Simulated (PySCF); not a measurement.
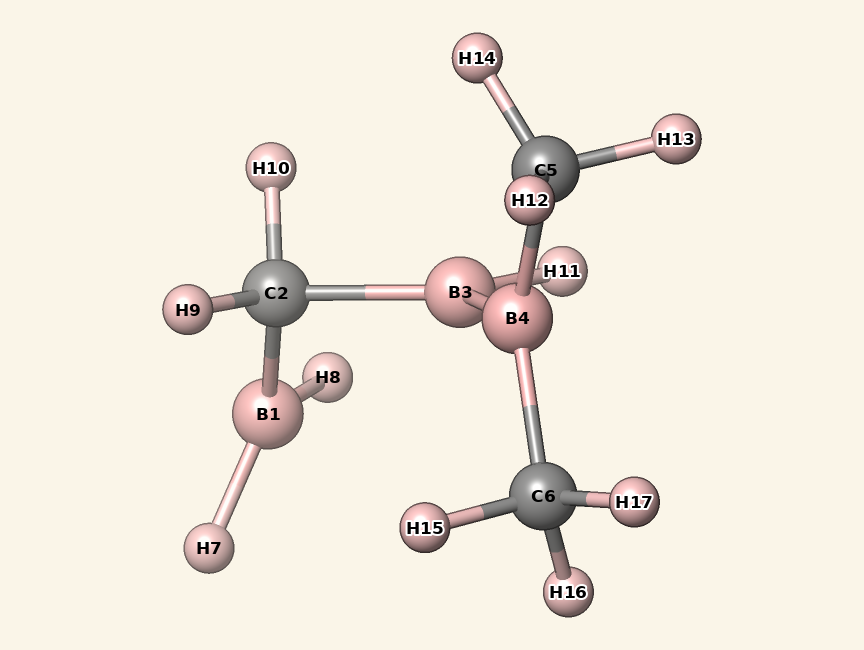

B3 lies behind B4. The molecule seen a little off the B4–B3 bond, B4 in front. Atoms fade into the background with distance from the viewer. The computed structure is the end point of a PBE0-D3(BJ)/def2-SVP optimisation. No frequency run is at hand to confirm it as a minimum.

Q: What is the torsion angle C5–B4–B3–C2? The sign is positive where the front bond must turn clockwise to cover the back bond.

A: −93°, about perpendicular.

Time and hardware: the PBE0-D3(BJ)/def2-SVP geometry optimisation behind this (17 atoms in its input) took 98 s on one thread of Arm Neoverse V2, with a peak memory of 0.65 GiB. The host was shared with other jobs, which can slow a run.
